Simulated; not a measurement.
## Run report: CH₄FNOSi (charge +1), single-point calculation

- system: CH₄FNOSi, charge +1, multiplicity 2
- method: UKS wB97M-V/def2-mTZVPP

The geometry comes from this level: PBE0-D4/def2-TZVP.

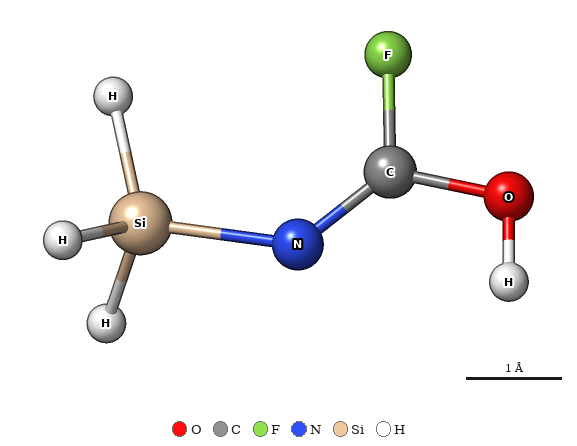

**Figure 1.** The structure (ball-and-stick view, seen at a tilt). Bond lengths as drawn: C–F 1.33 Å, C–N 1.24 Å, C–O 1.33 Å, H–O 0.97 Å, H–Si 1.48 to 1.49 Å and N–Si 1.73 Å.

Input
```yaml
crystal:
  periodic: [false, false, false]
  atoms:
    - {symbol: O, position_ang: [-1.699013, 1.438153, 1.020917]}
    - {symbol: C, position_ang: [-0.711861, 0.588319, 0.776762]}
    - {symbol: F, position_ang: [-0.268486, 0.147383, 1.949274]}
    - {symbol: N, position_ang: [-0.276710, 0.260208, -0.337522]}
    - {symbol: Si, position_ang: [0.991867, -0.825921, -0.777312]}
    - {symbol: H, position_ang: [-2.010476, 1.749508, 0.162008]}
    - {symbol: H, position_ang: [1.996273, -0.059029, -1.555110]}
    - {symbol: H, position_ang: [0.407018, -1.879169, -1.643603]}
    - {symbol: H, position_ang: [1.659789, -1.465850, 0.387487]}
basis:
  gaussian: {orbitals: def2-mTZVPP}
total_charge: 1
magnetization: {spin_polarized: true, initial_magnetization: 1}
hamiltonian: {xc: {name: wB97M-V}, dispersion: d4}
accuracy: high
output: {forces: true}
```

Launched with:
```bash
dft run in.yaml --threads 2 --pin off --events-out ev --progress --plain --max-ram 4352MiB
```

Output
```
Error: invalid value for `hamiltonian.dispersion`: no damping is tabulated for this functional; type it, or the functional that lends it
```

Outcome

- outcome: refused by the program
- hardware: 2 threads of AMD EPYC, 23 GiB of memory available, shared host

What went wrong

The input was spoiled on purpose: damping. The program refused the input: “invalid value for `hamiltonian.dispersion`: no damping is tabulated for this functional; type it, or the functional that lends it”

Run time: the run behind this (9 atoms in its input) lasted 0.05 s of wall time on 2 threads of AMD EPYC 7B13. The machine was shared, and the program was a development build.
